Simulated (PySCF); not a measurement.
# Excited-state calculation, with input and output: C$_{2}$H$_{10}$GeN$_{2}$

- system: C$_{2}$H$_{10}$GeN$_{2}$, SMILES CN(C)[NH][GeH3]
- method: TDDFT PBE0/def2-SVPD, vertical, gas phase, core orbitals frozen in the response (PySCF 2.14.0)

The geometry comes from this level: GFN2-xTB, normal-mode sample at 300 K. It belongs to a series of runs on one base structure; here: normal-mode sample 2 at 300 K.

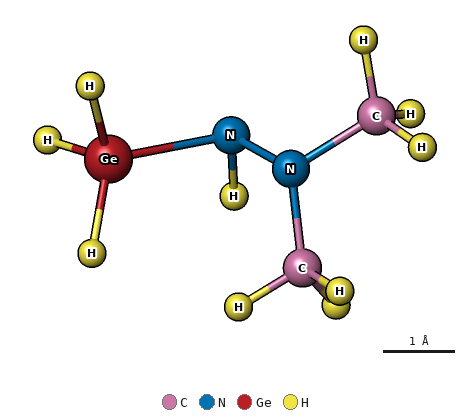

Fig. 1: The structure (ball-and-stick view, seen at a tilt). Sticks mark near contacts.

## Summary

- outcome: converged
- total energy: −2267.768209 hartree
- HOMO: −6.44 eV
- LUMO: 0.09 eV
- dipole moment: 1.71 D
- mean polarisability: 77.70 a.u.
- lowest singlet excitation: 5.30 eV
- hardware: 1 CPU thread, shared host
- wall time: 84 s
- peak memory: 0.83 GiB

## Notes

Spin–orbit coupling is left out, which matters for the heavy atoms.

## The input
```
{"job": {"kind": "uv", "xc": "PBE0", "basis": "def2-SVPD", "nstates": 5, "ntriplets": 2}, "charge": 0, "multiplicity": 1}
C     -0.762641     1.191042    -0.056517
N     -0.454973    -0.172541     0.219850
C     -1.506890    -1.106055    -0.075178
N      0.714773    -0.619053    -0.475679
Ge     2.168084     0.036241     0.519207
H     -1.011974     1.548215    -1.142079
H     -0.010358     1.892357     0.279431
H     -1.583070     1.531276     0.652039
H     -1.679032    -1.307204    -1.143514
H     -2.408685    -0.684176     0.427363
H     -1.281310    -2.118411     0.373299
H      0.819377     0.145413    -1.409790
H      2.086124     1.447309     0.891288
H      2.210326    -0.838391     1.802026
H      3.350686    -0.211308    -0.272600
```

The first line tells a small driver script what to run in PySCF; the rest is the geometry in Å.

Launched with:
```bash
OMP_NUM_THREADS=1 python <driver script> task.json out
```

## Output
```
coarse grid: 52736 points
cycle   1  E = -2267.7340218144  dE = -3.782e-01  |g| = 4.479e-01  |ddm| = 4.644e+00
cycle   2  E = -2267.7249227541  dE =  9.099e-03  |g| = 5.084e-01  |ddm| = 1.387e+00
cycle   3  E = -2267.7657358170  dE = -4.081e-02  |g| = 1.032e-01  |ddm| = 8.173e-01
cycle   4  E = -2267.7679537081  dE = -2.218e-03  |g| = 3.159e-02  |ddm| = 1.881e-01
cycle   5  E = -2267.7681661392  dE = -2.124e-04  |g| = 6.091e-03  |ddm| = 5.425e-02
cycle   6  E = -2267.7681738917  dE = -7.752e-06  |g| = 2.162e-03  |ddm| = 1.397e-02
final grid: 111160 points
cycle   7  E = -2267.7682064158  dE =  9.233e-07  |g| = 3.089e-03  |ddm| = 8.638e-03
cycle   8  E = -2267.7682035889  dE =  2.827e-06  |g| = 4.758e-03  |ddm| = 8.395e-03
cycle   9  E = -2267.7682084900  dE = -4.901e-06  |g| = 2.191e-04  |ddm| = 5.088e-03
cycle  10  E = -2267.7682085029  dE = -1.290e-08  |g| = 2.266e-05  |ddm| = 3.850e-04
cycle  11  E = -2267.7682085030  dE = -1.119e-10  |g| = 7.199e-06  |ddm| = 3.809e-05
```

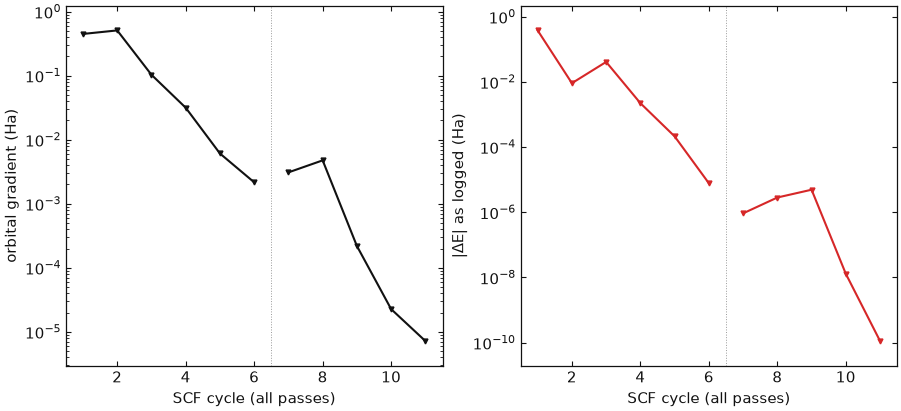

Fig. 2: Convergence of the self-consistent field: orbital gradient and size of the energy change against the SCF cycle. The dotted line marks the change from a coarse to the final integration grid. The first 6 cycles use a coarse grid, the final grid takes over at cycle 7, and the field converges after 11 cycles in all.

```
converged SCF energy = -2267.7682085030

Static polarisability (au): isotropic 77.696, principal 69.960 74.623 88.505

Singlet excitations
state   eV       nm        f      main configurations
  1   5.2995    234.0   0.03094   H->L 0.97
  2   6.0775    204.0   0.02798   H->L+1 0.95
  3   6.3592    195.0   0.00868   H->L+2 0.56, H-1->L 0.34
  4   6.4469    192.3   0.02742   H-1->L 0.57, H->L+2 0.38
  5   6.8275    181.6   0.03272   H->L+3 0.92

Triplet excitations (Tamm-Dancoff, eV): 4.9316 5.7672
```

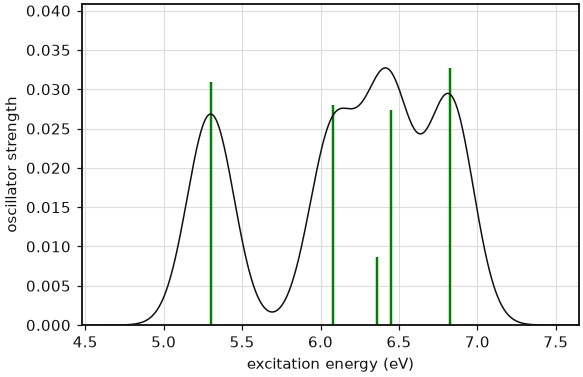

Fig. 3: Computed excitations as sticks (degenerate states added up, dark ones marked on the axis), with a Gaussian envelope of 0.35 eV full width at half maximum, scaled to the tallest. Of the 5 states the lowest lies at 5.30 eV (f = 0.031); the strongest line is at 6.83 eV, or 182 nm (f = 0.033).

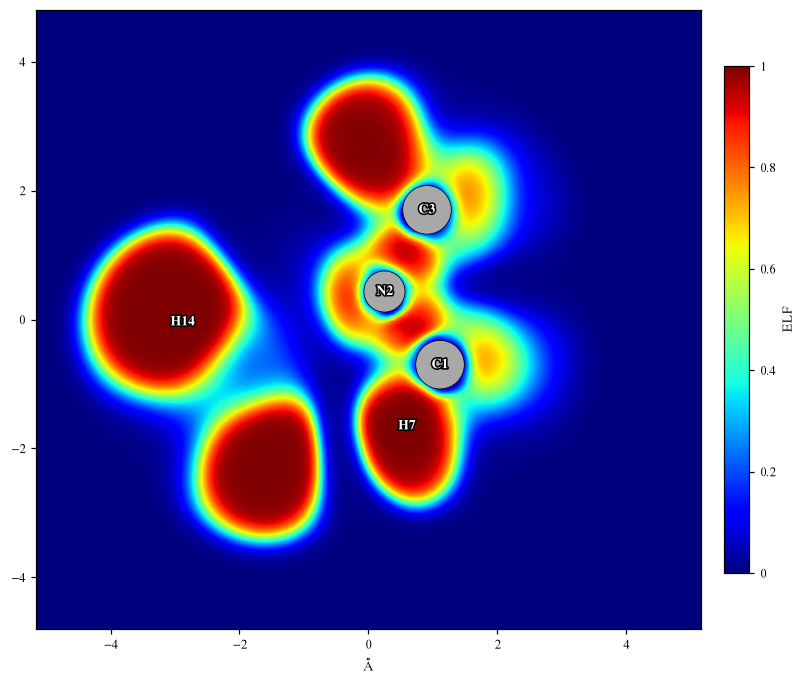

Fig. 4: ELF on the plane of atoms N2, C1 and H7. Grey discs, where drawn, cover atomic cores. The section cuts through C, N and H sites. C–H (1.08 Å): the ELF climbs to about 1 towards the hydrogen, as it does in any bond to H; a covalent bond by its length.

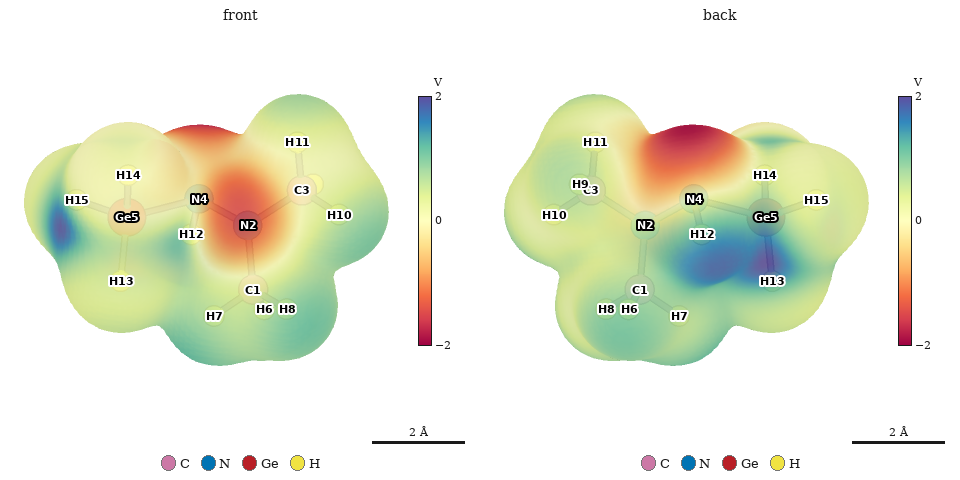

Fig. 5: The molecular electrostatic potential painted on the density surface at 0.004 e/bohr³, seen at a tilt and from behind; red is negative and blue positive.
